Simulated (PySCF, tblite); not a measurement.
**C₅H₆BrN₃O: geometry, infrared bands and NMR shifts**

What infrared bands and NMR shifts should C₅H₆BrN₃O (`CC(=O)c1nn(C)nc1Br`) show?

The runs use tblite 0.8.0 and PySCF 2.14.0, with density-fitted response routines of our own; the level of theory stands in each step. All values are computed, except where a source is named. Atoms count from 0, in the outputs and in this text.

## (1) The starting structure

16 atoms, charge 0, multiplicity 1; geometry from: force field or distance geometry start.

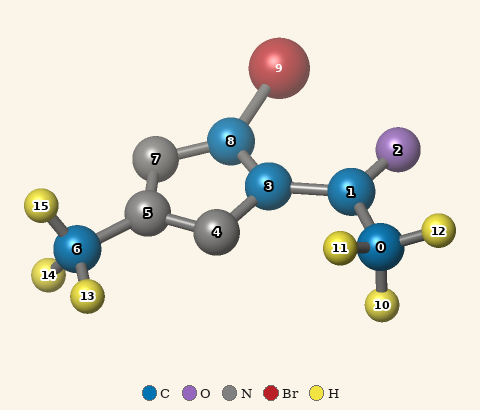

As it starts; carbon blue, oxygen purple, nitrogen grey, bromine red, hydrogen yellow, atoms numbered.

## (2) Relaxing the molecule with GFN2-xTB

What the job is given:

```
{"job": {"kind": "relax", "xc": "GFN2-xTB", "basis": "xTB"}, "charge": 0, "multiplicity": 1}
C     -2.479000    -1.053800    -0.007400
C     -1.929700     0.337900    -0.107700
O     -2.718400     1.319600    -0.202200
C     -0.482800     0.591100    -0.076000
N      0.400500    -0.449900     0.053800
N      1.616700     0.105300     0.042000
C      2.823900    -0.677200     0.146100
N      1.518700     1.430600    -0.060900
C      0.213100     1.758700    -0.136800
Br    -0.582000     3.492200    -0.300100
H     -2.440300    -1.344300     1.063400
H     -1.841900    -1.741200    -0.589000
H     -3.519900    -1.122100    -0.397600
H      2.621800    -1.764100     0.309400
H      3.400400    -0.300700     1.032100
H      3.391100    -0.573100    -0.780400
```

Run with:

```
OMP_NUM_THREADS=1 python probes_run.py task.json out
```

The driver reads the jobs from task.json and runs them one after another.

The program printed:

```text
step      E/eV     max force
  0    -833.79335    3.732
  1    -834.04273    3.871
  2    -834.16708    0.916
  3    -834.21916    0.796
  4    -834.27402    0.486
  5    -834.29701    0.390
  6    -834.31365    0.332
  7    -834.32546    0.348
  8    -834.33322    0.246
  9    -834.33659    0.143
 10    -834.33819    0.109
 11    -834.33940    0.111
 12    -834.34080    0.111
 13    -834.34213    0.124
 14    -834.34317    0.106
 15    -834.34402    0.088
 16    -834.34486    0.109
 17    -834.34560    0.083
 18    -834.34606    0.049
 19    -834.34633    0.042
 20    -834.34653    0.042
 21    -834.34670    0.038
 22    -834.34683    0.029
 23    -834.34692    0.021
 24    -834.34700    0.032
 25    -834.34710    0.036
 26    -834.34723    0.034
 27    -834.34738    0.034
 28    -834.34760    0.050
 29    -834.34787    0.063
 30    -834.34816    0.052
 31    -834.34838    0.038
 32    -834.34855    0.028
 33    -834.34868    0.035
 34    -834.34880    0.031
 35    -834.34889    0.023
 36    -834.34897    0.023
 37    -834.34906    0.029
 38    -834.34918    0.037
 39    -834.34929    0.028
 40    -834.34939    0.022
 41    -834.34947    0.018
 42    -834.34952    0.021
 43    -834.34955    0.013
 44    -834.34957    0.011
 45    -834.34959    0.014
 46    -834.34963    0.023
 47    -834.34967    0.025
 48    -834.34972    0.021
 49    -834.34977    0.023
 50    -834.34981    0.022
 51    -834.34986    0.024
 52    -834.34993    0.026
 53    -834.35002    0.021
 54    -834.35011    0.026
 55    -834.35020    0.028
 56    -834.35032    0.029
 57    -834.35047    0.031
 58    -834.35064    0.031
 59    -834.35078    0.028
 60    -834.35086    0.027
 61    -834.35091    0.020
 62    -834.35094    0.012
 63    -834.35095    0.009
```

Hardware: 1 thread of Arm Neoverse N1, shared host.

Along the way: (not every step is listed)

| step | energy from step 0 (eV) | largest force (eV/Å) |
| --- | --- | --- |
| 0 | 0.0000 | 3.7324 |
| 1 | -0.2494 | 3.8714 |
| 2 | -0.3737 | 0.9156 |
| 3 | -0.4258 | 0.7960 |
| 4 | -0.4807 | 0.4856 |
| 5 | -0.5037 | 0.3902 |
| 6 | -0.5203 | 0.3324 |
| 7 | -0.5321 | 0.3477 |
| 8 | -0.5399 | 0.2460 |
| 13 | -0.5488 | 0.1236 |
| 18 | -0.5527 | 0.0493 |
| 23 | -0.5536 | 0.0212 |
| 28 | -0.5543 | 0.0500 |
| 33 | -0.5553 | 0.0355 |
| 38 | -0.5558 | 0.0371 |
| 43 | -0.5562 | 0.0127 |
| 48 | -0.5564 | 0.0206 |
| 53 | -0.5567 | 0.0205 |
| 58 | -0.5573 | 0.0310 |
| 59 | -0.5574 | 0.0281 |
| 60 | -0.5575 | 0.0271 |
| 61 | -0.5576 | 0.0205 |
| 62 | -0.5576 | 0.0122 |
| 63 | -0.5576 | 0.0090 |

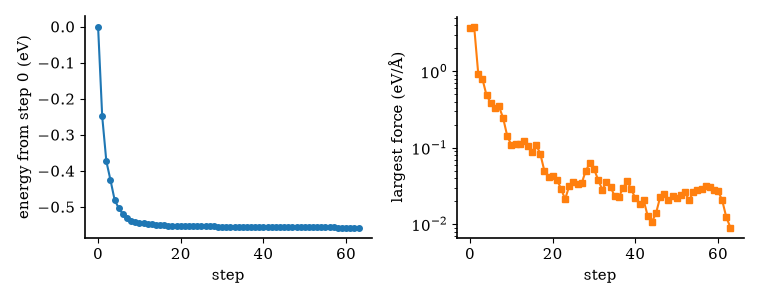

Energy and largest force along the relaxation.

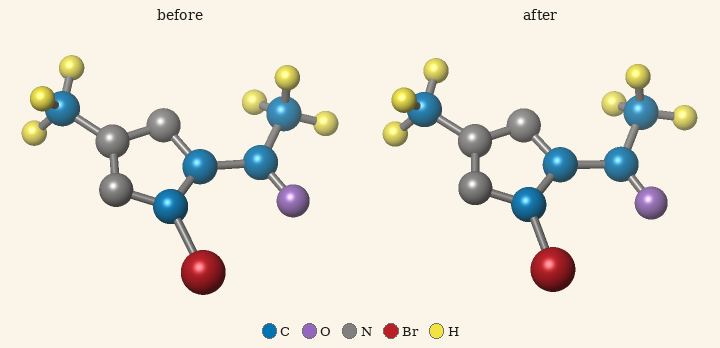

The geometry before (left) and after (right).

Close pairs (by a distance rule), those that changed most:

| bond | before (Å) | after (Å) | change (Å) |
| --- | --- | --- | --- |
| C8–Br9 | 1.914 | 1.855 | -0.059 |
| C1–O2 | 1.263 | 1.208 | -0.055 |
| C3–C8 | 1.361 | 1.414 | +0.053 |
| C3–N4 | 1.371 | 1.335 | -0.037 |
| N4–N5 | 1.337 | 1.301 | -0.036 |
| C6–H14 | 1.122 | 1.090 | -0.032 |
| C6–H13 | 1.118 | 1.087 | -0.030 |
| C0–H12 | 1.114 | 1.086 | -0.028 |

The end geometry stands in the next job.

## (3) Vibrational analysis with GFN2-xTB

What the job is given:

```
{"job": {"kind": "ir", "xc": "GFN2-xTB", "basis": "xTB"}, "charge": 0, "multiplicity": 1}
C     -2.433759    -1.067905     0.007106
C     -1.973343     0.351021    -0.170525
O     -2.713340     1.288082    -0.352449
C     -0.515806     0.529774    -0.093171
N      0.367384    -0.464959     0.015599
N      1.536524     0.105354     0.051829
C      2.753560    -0.638782     0.158516
N      1.520337     1.415340    -0.022377
C      0.234918     1.727492    -0.116744
Br    -0.352965     3.482951    -0.232796
H     -2.244165    -1.371565     1.034955
H     -1.863212    -1.725983    -0.642391
H     -3.496459    -1.144644    -0.204231
H      2.493747    -1.685056     0.300426
H      3.334062    -0.272609     1.005114
H      3.344917    -0.519569    -0.750272
```

The program printed:

```text
mode    cm-1     km/mol
  1      30.7      4.41
  2      45.6      0.10
  3      84.4      0.44
  4      93.5      1.37
  5     135.4      0.21
  6     171.9      0.03
  7     181.9      0.19
  8     290.0      6.00
  9     305.1      7.52
 10     359.3      3.53
 11     389.4     10.73
 12     519.9      0.91
 13     546.3      0.92
 14     641.9     34.64
 15     646.4      9.44
 16     690.0      0.41
 17     761.5      4.20
 18     978.6     49.53
 19     992.0     20.14
 20    1044.2     33.23
 21    1046.2     38.29
 22    1056.3     43.07
 23    1093.6      1.23
 24    1187.5     77.10
 25    1314.1      2.30
 26    1359.3     38.49
 27    1366.5     46.56
 28    1378.6     21.69
 29    1383.3     11.54
 30    1410.3     64.63
 31    1426.8     16.21
 32    1439.6     11.29
 33    1444.2     12.42
 34    1450.9     38.77
 35    1476.7    148.84
 36    1742.6    248.13
 37    3000.2      3.05
 38    3017.4      3.79
 39    3025.4      4.13
 40    3048.4      1.49
 41    3055.0      0.65
 42    3063.5     11.02
```

The strongest bands and the atoms that carry them (share of the mass-weighted mode):

| cm⁻¹ | km/mol | atoms |
| --- | --- | --- |
| 979 | 49.5 | C0 25 %, H10 25 %, C1 17 %, O2 11 % |
| 1056 | 43.1 | N4 30 %, N7 12 % |
| 1188 | 77.1 | C1 41 %, C8 26 %, H12 11 % |
| 1366 | 46.6 | H10 27 %, H11 26 %, H12 22 %, C0 19 % |
| 1410 | 64.6 | C8 35 %, N7 22 %, C3 19 %, N5 12 % |
| 1451 | 38.8 | H15 42 %, H14 40 % |
| 1477 | 148.8 | C3 52 %, N4 17 %, C8 13 % |
| 1743 | 248.1 | C1 62 %, O2 37 % |

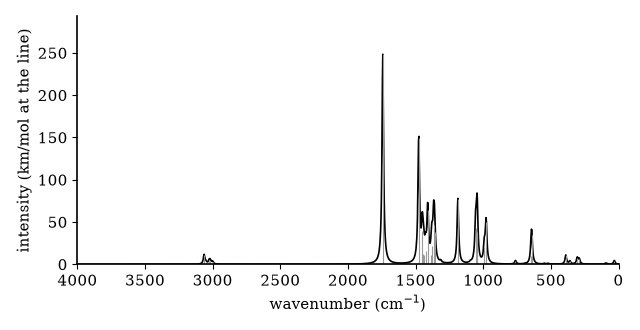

The infrared spectrum from these modes, unscaled. Lines are broadened to a width of 14 cm⁻¹ (Lorentzian).

## (4) Nuclear shieldings: PBE0/pcSseg-1

Same as in step 3 but for these lines:

```diff
@@ -1,2 +1,2 @@
-{"job": {"kind": "ir", "xc": "GFN2-xTB", "basis": "xTB"}, "charge": 0, "multiplicity": 1}
+{"job": {"kind": "nmr", "xc": "PBE0", "basis": "pcSseg-1"}, "charge": 0, "multiplicity": 1}
 C     -2.433759    -1.067905     0.007106
```

Level: GIAO PBE0/pcSseg-1 NMR shielding, non-relativistic, gas phase.

The program printed:

```text
coarse grid: 68608 points
cycle   1  E = -3006.4406445028  dE =  8.930e-01  |g| = 1.155e+00  |ddm| = 4.104e+00
cycle   2  E = -3004.4631625159  dE =  1.977e+00  |g| = 2.867e+00  |ddm| = 3.397e+00
cycle   3  E = -3006.5501579684  dE = -2.087e+00  |g| = 6.054e-01  |ddm| = 3.172e+00
cycle   4  E = -3006.6255560294  dE = -7.540e-02  |g| = 2.158e-01  |ddm| = 8.108e-01
cycle   5  E = -3006.6330251977  dE = -7.469e-03  |g| = 1.009e-01  |ddm| = 2.189e-01
cycle   6  E = -3006.6348659891  dE = -1.841e-03  |g| = 3.279e-02  |ddm| = 8.938e-02
cycle   7  E = -3006.6350677564  dE = -2.018e-04  |g| = 1.420e-02  |ddm| = 3.303e-02
cycle   8  E = -3006.6351066134  dE = -3.886e-05  |g| = 4.687e-03  |ddm| = 1.522e-02
cycle   9  E = -3006.6351113995  dE = -4.786e-06  |g| = 1.333e-03  |ddm| = 6.174e-03
final grid: 145536 points
cycle  10  E = -3006.6351138130  dE =  7.509e-07  |g| = 2.361e-03  |ddm| = 4.202e-03
cycle  11  E = -3006.6351105560  dE =  3.257e-06  |g| = 4.614e-03  |ddm| = 6.253e-03
cycle  12  E = -3006.6351149691  dE = -4.413e-06  |g| = 4.693e-04  |ddm| = 4.273e-03
cycle  13  E = -3006.6351150201  dE = -5.108e-08  |g| = 4.464e-05  |ddm| = 4.950e-04
cycle  14  E = -3006.6351150205  dE = -3.802e-10  |g| = 9.997e-06  |ddm| = 4.963e-05
converged SCF energy = -3006.6351150205

GIAO shielding tensors (ppm)
atom      isotropic    diamagn.    paramagn.     s11        s22        s33       span
  0 C      156.739     251.416     -94.678    139.042    141.549    189.625     50.583
  1 C       -7.321     243.746    -251.067   -104.153    -16.638     98.828    202.981
  2 O     -320.271     396.664    -716.935   -927.441   -401.554    368.182   1295.623
  3 C       39.431     257.614    -218.182    -22.353     23.611    117.036    139.389
  4 N     -107.125     328.590    -435.715   -347.916   -119.050    145.591    493.507
  5 N        0.638     335.799    -335.161   -130.056     39.527     92.441    222.497
  6 C      144.532     243.956     -99.425    118.903    127.228    187.464     68.561
  7 N      -98.569     325.842    -424.411   -307.448   -133.112    144.853    452.301
  8 C       36.779     250.752    -213.973    -32.764     47.766     95.335    128.099
  9 Br    2128.251    3120.649    -992.398   1547.902   1993.623   2843.228   1295.326
 10 H       29.072      29.593      -0.521     25.833     28.666     32.718      6.886
 11 H       28.540      30.315      -1.775     24.259     29.688     31.674      7.415
 12 H       29.580      27.460       2.120     25.831     27.919     34.990      9.159
 13 H       27.465      29.342      -1.877     22.729     27.195     32.470      9.741
 14 H       27.441      27.903      -0.462     23.264     26.095     32.965      9.700
 15 H       27.487      27.814      -0.327     23.596     25.677     33.188      9.592
```

It took 85 s on 1 thread of Arm Neoverse N1, shared host; peak memory 1 GiB.

Shifts follow as δ = σ(reference) − σ, with reference shieldings (ppm) from runs at the same level and on the same kind of geometry: 1H TMS 31.72, 13C TMS 186.9, 15N NH3 267.7, 17O H2O 336.1, 79Br HBr 2622. The references are single molecules in the gas phase, so shifts against H2O, NH3, PH3, H3PO4 or CFCl3 are not on the usual liquid scales and can be off by tens of ppm. Atoms listed in one row are averaged.

| atoms | environment | σ (ppm) | δ (ppm) | δ scaled to CDCl3 |
| --- | --- | --- | --- | --- |
| C1 | ketone carbonyl carbon | -7.3 | 194.2 | 187.7 |
| C8 | aromatic carbon bearing bromine | 36.8 | 150.1 | 129.8 |
| C3 | substituted aromatic carbon next to a ring nitrogen | 39.4 | 147.5 | 142.0 |
| C6 | methyl carbon bonded to N | 144.5 | 42.4 | 39.5 |
| C0 | methyl carbon α to a carbonyl | 156.7 | 30.2 | 27.5 |
| H13, H14, H15 | hydrogen on a methyl carbon bonded to N | 27.46 | 4.25 | 4.11 |
| H10, H11, H12 | hydrogen on a methyl carbon α to a carbonyl | 29.06 | 2.65 | 2.61 |
| O2 | ketone oxygen | -320.3 | 656.4 | – |
| N4 | pyridine-type nitrogen of an azole | -107.1 | 374.9 | – |
| N7 | pyridine-type nitrogen of an azole | -98.6 | 366.3 | – |
| N5 | pyrrole-type ring nitrogen | 0.6 | 267.1 | – |
| Br9 | bromine bonded to C | 2128 | 494 | – |

The scaled column applies a straight-line fit of computed shieldings to shifts measured in CDCl3, with any fitted terms for Cl, Br or S neighbours (root-mean-square error 0.16 ppm for H, 1.9 ppm for C).

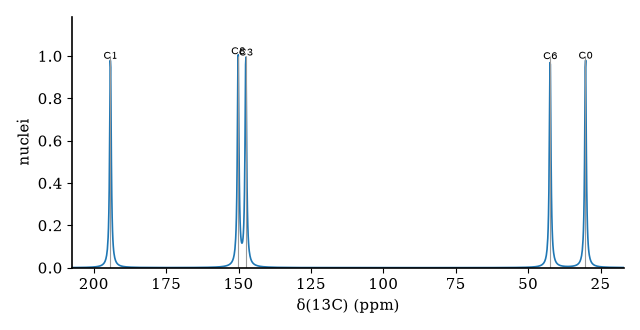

13C lines at the computed shifts, without couplings. Lines are broadened to a width of 0.66 ppm (Lorentzian).

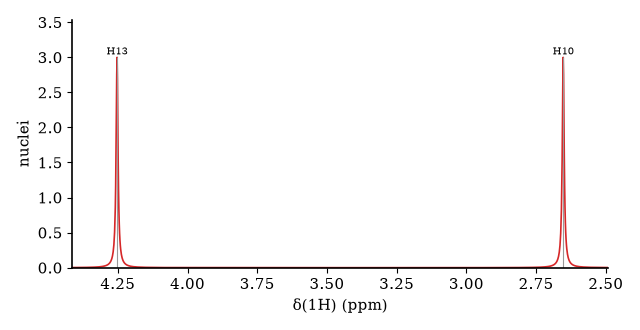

1H lines at the computed shifts, without couplings. Lines are broadened to a width of 0.01 ppm (Lorentzian).

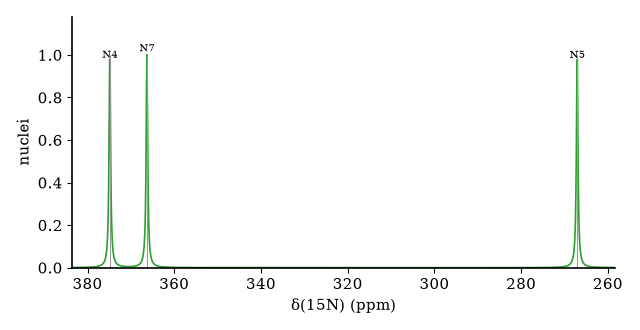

15N lines at the computed shifts, without couplings. Lines are broadened to a width of 0.43 ppm (Lorentzian).

The run also stored atomic charges by several schemes (e):

| atoms | Mulliken | IAO | Hirshfeld | ESP fit |
| --- | --- | --- | --- | --- |
| C0 | -0.24 | -0.48 | -0.13 | -0.49 |
| C1 | 0.24 | 0.38 | 0.15 | 0.54 |
| O2 | -0.34 | -0.41 | -0.23 | -0.50 |
| C3 | 0.08 | -0.02 | -0.01 | 0.30 |
| N4 | -0.24 | -0.22 | -0.10 | -0.68 |
| N5 | -0.23 | 0.18 | 0.11 | 0.90 |
| C6 | 0.00 | -0.31 | -0.05 | -0.57 |
| N7 | -0.22 | -0.24 | -0.14 | -0.53 |
| C8 | 0.14 | -0.01 | 0.01 | -0.04 |
| Br9 | -0.03 | 0.10 | 0.03 | 0.06 |

ESP fit charges:

C0 -0.49; C1 0.54; O2 -0.50; C3 0.30; N4 -0.68; N5 0.90; C6 -0.57; N7 -0.53; C8 -0.04; Br9 0.06; H10 0.14; H11 0.15; H12 0.15; H13 0.20; H14 0.18; H15 0.18

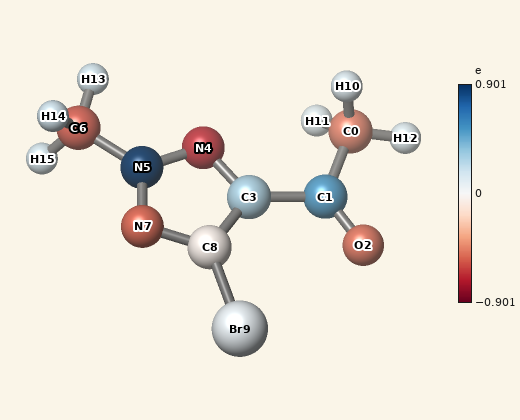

ESP fit charges, as colours on the atoms.

Mayer bond orders: C0–C1 1.03, C1–O2 2.01, C1–C3 0.91, C3–N4 1.39, N4–N5 1.29, N5–C6 0.89, N5–N7 1.20, N7–C8 1.47, C8–Br9 1.09, C8–C3 1.21.

Ring of atoms C3, N4, N5, N7, C8: NICS(0) -12.0, NICS(1) -12.4, NICS(1)zz -28.3 ppm (means of both faces).

## (5) What came out

| quantity | value |
| --- | --- |
| strongest single infrared mode (GFN2-xTB) | 1743 cm⁻¹, 248 km/mol |
| zero-point energy (GFN2-xTB) | 69.6 kcal/mol |
| 13C shifts against TMS (PBE0/pcSseg-1) | 194.2, 150.1, 147.5, 42.4, 30.2 ppm |
| 1H shifts against TMS (PBE0/pcSseg-1, means over atoms taken as alike) | 4.25, 2.65 ppm |
| 17O shifts against H2O (PBE0/pcSseg-1) | 656.4 ppm |
| 15N shifts against NH3 (PBE0/pcSseg-1) | 374.9, 366.3, 267.1 ppm |
| 79Br shifts against HBr (PBE0/pcSseg-1) | 494 ppm |

**Reading.** The optimisation took 63 steps and gained 0.558 eV; among the close pairs (by a distance rule), C8–Br9 changed most, from 1.914 to 1.855 Å. All 42 modes are real, so the xTB geometry is a minimum. The strongest single mode, at 1743 cm⁻¹, moves mainly C1 and O2. GFN2-xTB is a fitted tight-binding method: band positions and strengths are rough. Its intensities can rank the bands wrongly. C8 stands next to heavy halogen, whose spin-orbit shielding this run leaves out, so the computed shift lies too far downfield, most of all for carbon beside Br or I. The most deshielded carbon is C1 (ketone carbonyl carbon), at 194.2 ppm: low-lying n→π* states of the double bond to the heteroatom give a large paramagnetic term (-251 ppm). H13, H14, H15 (mean) (hydrogen on a methyl carbon bonded to N) lies farthest downfield among hydrogen, at 4.25 ppm; its carbon carries N, hence the downfield position. NICS(1)zz of -28 ppm above the planar ring from C3 marks a diatropic (aromatic) ring current. Spin-orbit coupling is left out, which matters for shieldings and couplings at and beside the heavy atoms.
